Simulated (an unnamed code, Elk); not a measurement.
## Bonding as seen by X-rays: CsLi

Structure refinements treat a crystal as free atoms side by side. For a made-up structure of CsLi (cell and positions from a PBE relaxation) the runs below show what the calculated density changes in F(hkl).

Calculated with Elk 11.2.3 (patched build); DFT, PBE, all-electron APW+lo, Dirac cores, scalar-relativistic bands, static density, no spin.

The structure was built from a prototype and need not be the compound's stable phase.

### 1. Set-up

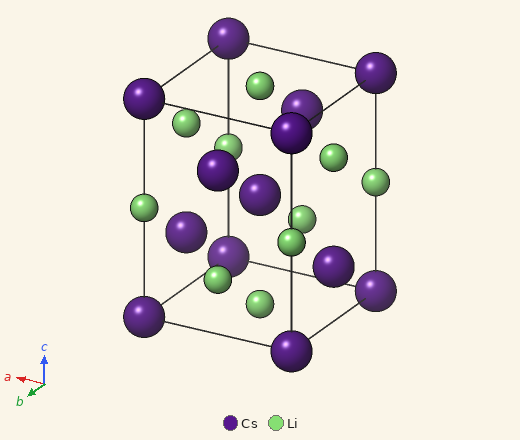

The cell as given, from a free direction (caesium purple, lithium green). This picture shows the conventional cell, with its axes. Some periodic images of atoms are drawn too.

### 2. Ground state and structure factors

An all-electron density is needed, since X-rays see the cores too. Task 0 finds the density and task 195 Fourier-transforms it; tshift is off so that phases refer to the origin typed.

elk.in

```
tasks
  0
  195

xctype
  20

spinpol
  .false.

rgkmax
  7.0

gmaxvr
  14.0

lmaxo
  7

lmaxapw
  8

swidth
  0.002

tshift
  .false.

ramdisk
  .false.

hmaxvr
  5.5

maxscl
  120

epspot
  1e-06

sppath
  './'

avec
  -6.42650080203 6.42650080203 9.04509537779
  6.42650080203 -6.42650080203 9.04509537779
  6.42650080203 6.42650080203 -9.04509537779

atoms
  2
  'Cs.in'
  2
  0.0000000000 0.0000000000 0.0000000000   0.000000 0.000000 0.000000
  0.7500000000 0.2500000000 0.5000000000   0.000000 0.000000 0.000000
  'Li.in'
  2
  0.5000000000 0.5000000000 0.0000000000   0.000000 0.000000 0.000000
  0.2500000000 0.7500000000 0.5000000000   0.000000 0.000000 0.000000

ngridk
  5 5 5
```

On the command line:

```
OMP_NUM_THREADS=4 elk
```

Numbers of over 12 decimals in the logs are rounded to 6 here.

Output:

```text
┌─────────────────────────┐
│ Elk code version 11.2.3 │
└─────────────────────────┘

All units are atomic (Hartree, Bohr, etc.)

┌─────────────────────────────────────────────────┐
│ Ground-state run starting from atomic densities │
└─────────────────────────────────────────────────┘

Lattice vectors :
  -6.426500802       6.426500802       9.045095378
   6.426500802      -6.426500802       9.045095378
   6.426500802       6.426500802      -9.045095378

Reciprocal lattice vectors :
 -0.3958588874E-18  0.4888496478      0.3473255419
  0.4888496478     -0.3958588874E-18  0.3473255419
  0.4888496478      0.4888496478     -0.1109585335E-16

Unit cell volume      :    1494.246593
Brillouin zone volume :   0.1660035329

Muffin-tin inner radius fraction :   0.1000000000E-01

Nuclei treated as point charges

Species : 1 (Cs)
 parameters loaded from : Cs.in
 name : caesium
 nuclear charge    :   -55.00000000
 electronic charge :    55.00000000
 atomic mass :    242271.8146
 muffin-tin radius :    2.800000000
 number of radial points in muffin-tin :   1393
 inner part over the whole radius :   0.9975634425E-02
 number on inner part of muffin-tin    :    996
 approximate nuclear radius :   0.9115647269E-04
 number of mesh points to nuclear radius :    503
 atomic positions (lattice), magnetic fields (Cartesian) :
  1 :   0.00000000  0.00000000  0.00000000    0.00000000  0.00000000  0.00000000
  2 :  -0.25000000  0.25000000  0.50000000    0.00000000  0.00000000  0.00000000

Species : 2 (Li)
 parameters loaded from : Li.in
 name : lithium
 nuclear charge    :   -3.000000000
 electronic charge :    3.000000000
 atomic mass :    12652.66898
 muffin-tin radius :    1.800000000
 number of radial points in muffin-tin :    593
 inner part over the whole radius :   0.9806707936E-02
 number on inner part of muffin-tin    :    401
 approximate nuclear radius :   0.4000070961E-04
 number of mesh points to nuclear radius :    148
 atomic positions (lattice), magnetic fields (Cartesian) :
  1 :   0.50000000  0.50000000  0.00000000    0.00000000  0.00000000  0.00000000
  2 :   0.25000000 -0.25000000  0.50000000    0.00000000  0.00000000  0.00000000

Total number of atoms per unit cell :    4
Total muffin-tin volume :    232.7626941
 ratio of muffin-tin to unit cell volume :   0.1557726116

Spin treatment :
 spin-unpolarised

Number of Bravais lattice symmetries :   16
Number of crystal symmetries         :   16
Crystal has no inversion symmetry
Complex Hermitian eigensolver will be used

k-point grid :      5     5     5
k-point offset :    0.000000000       0.000000000       0.000000000
k-point set is reduced with full crystal symmetry group
Total number of k-points :       18

Muffin-tin radius times maximum |G+k| :    7.000000000
 using average radius
Maximum |G+k| for APW functions       :    3.043478261
Maximum (1/2)|G+k|²                   :    4.631379962
Maximum |G| for potential and density :    14.00000000
Constant for pseudocharge density :   10
 order of it for each species :   17  17
 order of it for pair densities of each species (exact exchange by exxq0 0: 18) :   14   4
Radial integration step length :    1

G-vector grid sizes :     60    60    60
Number of G-vectors :    69305

Maximum angular momentum used for
 APW functions            :    8
 outer part of muffin-tin :    7
 inner part of muffin-tin :    2

Total nuclear charge    :   -116.0000000
Total core charge       :    72.00000000
Total valence charge    :    44.00000000
Total excess charge     :    0.000000000
Total electronic charge :    116.0000000

Effective Wigner radius, rₛ :    1.454203633

Number of empty states         :     16
Total number of valence states :     39
Total number of core states    :     72

Third-order local-orbitals added for an l without core states : T
Total number of local-orbitals :     54

Exchange-correlation functional :     20     0     0
 Perdew-Burke-Ernzerhof, Phys. Rev. Lett. 77, 3865 (1996)
 gradient requirement :    1
[...]
Estimated indirect band gap :   0.1076461929E-02
 from k-point 11 to k-point 14
Estimated direct band gap   :   0.1059383177E-01
 at k-point 4

Charges :
 core                        :    72.00000000
 valence                     :    44.00000000
 interstitial                :    5.999906254
 muffin-tins (core leakage)
  species : 1 (Cs)
   atom 1                    :    52.92037348     (  0.1215817894E-04)
   atom 2                    :    52.92037348     (  0.1215817894E-04)
  species : 2 (Li)
   atom 1                    :    2.079673391     (   0.000000000    )
   atom 2                    :    2.079673391     (   0.000000000    )
 total in muffin-tins        :    110.0000937
 total calculated charge     :    115.9999690
 total charge                :    116.0000000
 error                       :   0.3096814432E-04

RMS change in Kohn-Sham potential (target) :    6.985010659     (  0.1000000000E-05)
Absolute change in total energy (target)   :   0.5190167829     (  0.1000000000E-03)

[... loops 3 to 13 left out ...]

┌──────────────────┐
│ Loop number : 14 │
└──────────────────┘

Energies :
 Fermi                       :     0.78685837905261E-01
 sum of occupied eigenvalues :     -9584.7569569621
 electron kinetic            :      16605.814668546
 core electron kinetic       :      16114.278071859
 Coulomb                     :     -31812.280263212
 Coulomb potential           :     -25682.600697758
 nuclear-nuclear             :     -934.97347142021
 electron-nuclear            :     -36079.668627487
 Hartree                     :      5202.3618356948
 Madelung                    :     -18970.979914333
 xc potential                :     -507.97092775058
 exchange                    :     -383.01565113866
 correlation                 :     -6.099877
 electron entropic           :    -0.15856235046049E-02
 total energy                :     -15595.582708703

Density of states at Fermi energy :    132.3692431
 (states/Hartree/unit cell)

Estimated indirect band gap :   0.2799034105E-03
 from k-point 10 to k-point 12
Estimated direct band gap   :   0.1582728325E-01
 at k-point 10

Charges :
 core                        :    72.00000000
 valence                     :    44.00000000
 interstitial                :    5.831383462
 muffin-tins (core leakage)
  species : 1 (Cs)
   atom 1                    :    53.01487811     (  0.1202824838E-04)
   atom 2                    :    53.01487811     (  0.1202824838E-04)
  species : 2 (Li)
   atom 1                    :    2.069430161     (   0.000000000    )
   atom 2                    :    2.069430161     (   0.000000000    )
 total in muffin-tins        :    110.1686165
 total calculated charge     :    115.9999724
 total charge                :    116.0000000
 error                       :   0.2757406804E-04

RMS change in Kohn-Sham potential (target) :   0.5096054077E-06 (  0.1000000000E-05)
Absolute change in total energy (target)   :   0.9830086310E-04 (  0.1000000000E-03)

Convergence targets achieved

┌──────────────────┐
│ Loop number : 15 │
└──────────────────┘

Energies :
 Fermi                       :     0.78685865457805E-01
 sum of occupied eigenvalues :     -9584.7569532248
 electron kinetic            :      16605.814670113
 core electron kinetic       :      16114.278072008
 Coulomb                     :     -31812.280263459
 Coulomb potential           :     -25682.600695791
 nuclear-nuclear             :     -934.97347142021
 electron-nuclear            :     -36079.668629649
 Hartree                     :      5202.3618376105
 Madelung                    :     -18970.979915563
 xc potential                :     -507.97092754765
 exchange                    :     -383.01565117969
 correlation                 :     -6.099877
 electron entropic           :    -0.15856235041332E-02
 total energy                :     -15595.582707430

Density of states at Fermi energy :    132.3692433
 (states/Hartree/unit cell)

Estimated indirect band gap :   0.2799033909E-03
 from k-point 10 to k-point 12
Estimated direct band gap   :   0.1582728235E-01
 at k-point 10

Charges :
 core                        :    72.00000000
 valence                     :    44.00000000
 interstitial                :    5.831383379
 muffin-tins (core leakage)
  species : 1 (Cs)
   atom 1                    :    53.01487815     (  0.1202824687E-04)
   atom 2                    :    53.01487815     (  0.1202824687E-04)
  species : 2 (Li)
   atom 1                    :    2.069430157     (   0.000000000    )
   atom 2                    :    2.069430157     (   0.000000000    )
 total in muffin-tins        :    110.1686166
 total calculated charge     :    115.9999724
 total charge                :    116.0000000
 error                       :   0.2757406129E-04

┌──────────────────────────────┐
│ Self-consistent loop stopped │
└──────────────────────────────┘

Wrote STATE.OUT
```

It took 69 s on 4 threads of Intel Xeon Platinum 8259CL at 2.50GHz (Skylake/Cascade Lake), shared host; peak memory 0.3 GiB; 2.9 min of CPU time.

SFACRHO.OUT:

```text

h k l indices transformed by vhmat matrix:
   1.000000000       0.000000000       0.000000000    
   0.000000000       1.000000000       0.000000000    
   0.000000000       0.000000000       1.000000000    

      h      k      l  multipl.   |H|            Re(F)            Im(F)           |F|

      0      0      0      1   0.0000000       116.00000      0.41430321E-15   116.00000    
      0     -1      0      4  0.59967409       48.813270      -48.813270       69.032389    
      0     -1      1      4  0.59967409       48.813270       48.813270       69.032389    
      0      0      1      4  0.69133780     -0.64802616E-15  0.27925922E-13  0.27933440E-13
     -1     -1      1      2  0.69465108     -0.32401308E-15  0.29856977E-13  0.29858735E-13
     -1      1     -1      4  0.97769930       98.797691     -0.32953489E-15   98.797691    
     -1     -1      2      8  0.98004494       98.747205     -0.53410444E-13   98.747205    
     -1      2     -1      8   1.1469546       44.001858       44.001858       62.228024    
      1     -2      1      8   1.1469546       44.001858      -44.001858       62.228024    
     -1     -2      2      4   1.1509515       43.962012      -43.962012       62.171674    
      1      2     -2      4   1.1509515       43.962012       43.962012       62.171674    
      0     -2      2      4   1.1993482     -0.32401308E-15  0.39038755E-01  0.39038755E-01
      0     -2      0      4   1.1993482     -0.32401308E-15 -0.39038755E-01  0.39038755E-01
      0      0     -2      4   1.3826756       90.196923      0.51715817E-13   90.196923    
     -2     -2      2      2   1.3893022       90.062347     -0.46930495E-13   90.062347    
     -1      2     -2      4   1.5071167       40.521475      -40.521475       57.306019    
     -1      2      1      4   1.5071167       40.521475       40.521475       57.306019    
      0     -3      1      8   1.5101606       40.493473      -40.493473       57.266419
```

Elk indexes on the primitive cell of elk.in and gives |H| = 4π sin θ/λ in inverse bohr. Below, one row stands for each form hkl of the conventional cell (m members, Friedel mates merged), F is for one primitive cell and the density is static (no thermal factor). Free-atom factors are Waasmaier and Kirfel's, and R is Σm||F|−|F'||/Σm|F|.

| hkl | m | sin θ/λ (Å⁻¹) | abs F, DFT | neutral atoms | diff. | abs of complex diff. |
| --- | --- | --- | --- | --- | --- | --- |
| 101 | 8 | 0.090 | 69.032 | 69.166 | -0.134 | 0.134 |
| 110 | 4 | 0.104 | 0.000 | 0.000 | +0.000 | 0.000 |
| 002 | 2 | 0.104 | 0.000 | 0.000 | +0.000 | 0.000 |
| 200 | 4 | 0.147 | 98.798 | 98.832 | -0.035 | 0.035 |
| 112 | 8 | 0.147 | 98.747 | 98.781 | -0.034 | 0.034 |
| 211 | 16 | 0.172 | 62.228 | 62.139 | +0.089 | 0.089 |
| 103 | 8 | 0.173 | 62.172 | 62.083 | +0.088 | 0.088 |
| 202 | 8 | 0.180 | 0.039 | 0.000 | +0.039 | 0.039 |
| 220 | 4 | 0.208 | 90.197 | 90.172 | +0.025 | 0.025 |
| 004 | 2 | 0.209 | 90.062 | 90.035 | +0.027 | 0.027 |
| 301 | 8 | 0.227 | 57.306 | 57.234 | +0.073 | 0.073 |
| 213 | 16 | 0.227 | 57.266 | 57.194 | +0.073 | 0.073 |
| 310 | 8 | 0.233 | 0.000 | 0.000 | +0.000 | 0.000 |
| 222 | 8 | 0.233 | 0.000 | 0.000 | +0.000 | 0.000 |
| 114 | 8 | 0.233 | 0.000 | 0.000 | +0.000 | 0.000 |
| 312 | 16 | 0.255 | 84.104 | 84.057 | +0.047 | 0.047 |
| 204 | 8 | 0.256 | 84.029 | 83.982 | +0.047 | 0.047 |
| 321 | 16 | 0.270 | 53.714 | 53.661 | +0.053 | 0.053 |
| 303 | 8 | 0.271 | 53.652 | 53.631 | +0.021 | 0.021 |
| 105 | 8 | 0.271 | 53.625 | 53.572 | +0.053 | 0.053 |
| 400 | 4 | 0.294 | 79.504 | 79.474 | +0.031 | 0.031 |
| 224 | 8 | 0.295 | 79.426 | 79.395 | +0.030 | 0.030 |

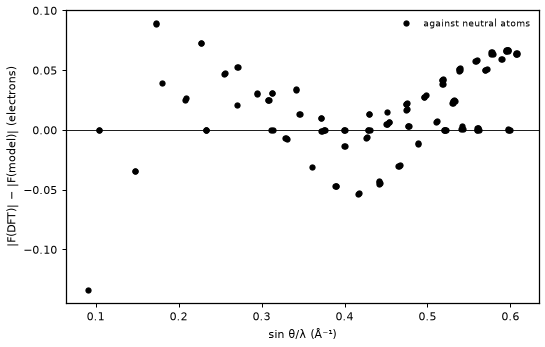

Difference between the calculated structure factors and the independent-atom ones.

### 3. The highest occupied states alone

An energy window below the Fermi level keeps the highest occupied states, to see at which angles they scatter; shallow core shells can lie inside it and anion s states outside. No new self-consistency is needed.

elk.in: that of step 2 with these lines changed.

```diff
@@ -1,3 +1,2 @@
 tasks
-  0
   195
@@ -40,2 +39,5 @@
 
+wsfac
+  -0.472550 0.378690
+
 sppath
```

On the command line:

```
OMP_NUM_THREADS=4 elk
```

Output:

```text
┌─────────────────────────────────┐
│ Elk code version 11.2.3 started │
└─────────────────────────────────┘

Info(readinput): the functional depends on the density's gradient
 muffin-tin radial points multiplied by    2.00000
 (not where nrmtscf is given)

┌────────────────────┐
│ Current task : 195 │
└────────────────────┘

Info(sfacrho): density structure factors written to SFACRHO.OUT

 Energy window :  -0.4725500000      0.3786900000

┌──────────────────┐
│ Elk code stopped │
└──────────────────┘
```

The job ended after 21 s (4 threads; peak memory 0.22 GiB).

States within 15 eV below the Fermi level hold 16.00 electrons; any levels below the window count with the cores. Their amplitudes can exceed the total, where window and core parts have opposite phase:

| hkl | sin θ/λ (Å⁻¹) | abs F, window | abs F, all |
| --- | --- | --- | --- |
| 101 | 0.090 | 5.661 | 69.032 |
| 110 | 0.104 | 0.000 | 0.000 |
| 002 | 0.104 | 0.000 | 0.000 |
| 200 | 0.147 | 5.284 | 98.798 |
| 112 | 0.147 | 5.262 | 98.747 |
| 211 | 0.172 | 2.733 | 62.228 |
| 103 | 0.173 | 2.710 | 62.172 |
| 202 | 0.180 | 0.037 | 0.039 |
| 220 | 0.208 | 2.043 | 90.197 |
| 004 | 0.209 | 2.002 | 90.062 |

(Part 1 of 2 ends here.)

[Logs are printed without paths, hosts, clocks, repeated set-up lines and the standing remarks that a program may print on its own settings, such as how far it seeks lower states.]

[Hosts, paths, dates, database ids (printed as entryN), source tags and the programs' standing remarks are cut or masked in the printed files.]
